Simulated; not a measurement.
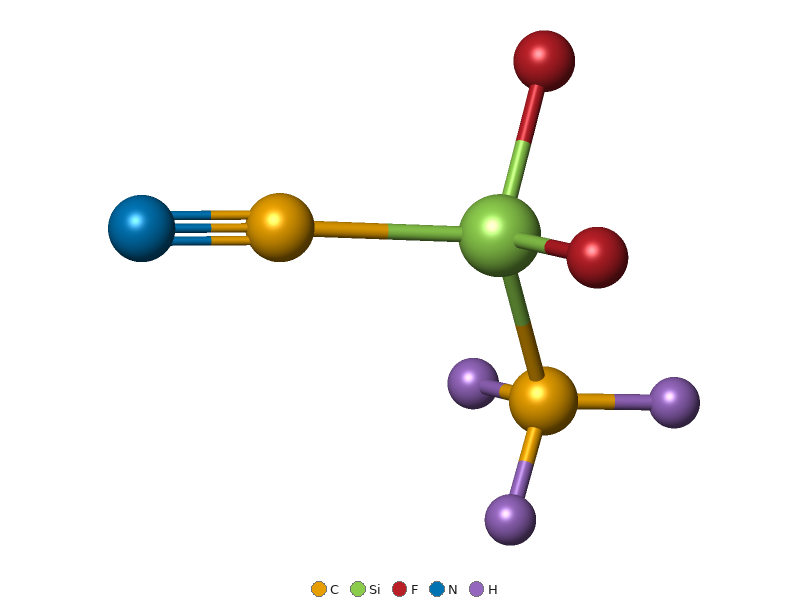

The picture comes from a calculation with the program.

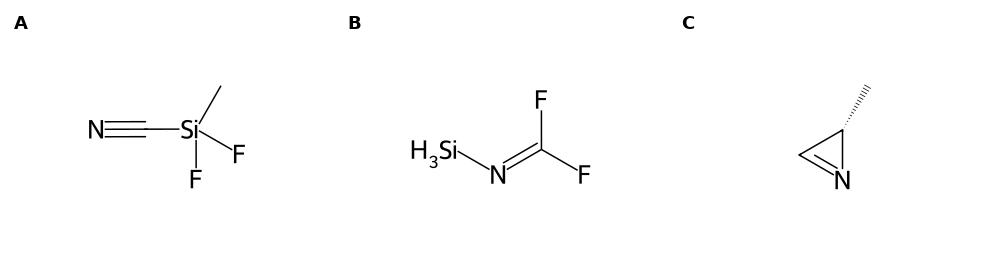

The first picture shows one of the molecules drawn in the second. Which?

Answer. A, `C[Si](F)(F)C#N`.

Run times: 3 timed runs behind this (inputs of 8 to 9 atoms) took 17 to 34 s of wall time each, on 2 to 4 threads of Arm Neoverse V1 or Arm Neoverse V2. The hosts were shared, and the program was a development build.
